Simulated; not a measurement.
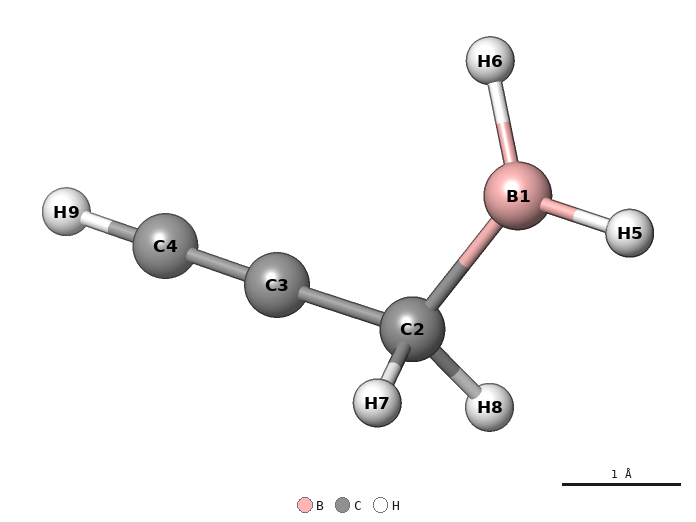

Orthographic view with a scale bar. Computed geometry: PBE0-D4/def2-TZVP optimisation. No frequency run is at hand to confirm it as a minimum.

Write Cartesian coordinates in Å in the frame of the picture: x to the right, y up, z towards the viewer, origin at the mean of the atomic positions.

```xyz
9
C3H5B
B    1.17   0.58   0.77
C    0.27  -0.56   0.20
C   -0.89  -0.18  -0.59
C   -1.84   0.15  -1.24
H    2.13   0.26   1.42
H    0.94   1.73   0.59
H   -0.03  -1.19   1.05
H    0.93  -1.23  -0.38
H   -2.69   0.44  -1.81
```

Timing: the PBE0-D4/def2-TZVP run behind this (9 atoms in its input) needed 25 s (wall time) on 2 threads of Intel Xeon Platinum 8259CL. The host was shared, so the time is rough. The program was a development build.
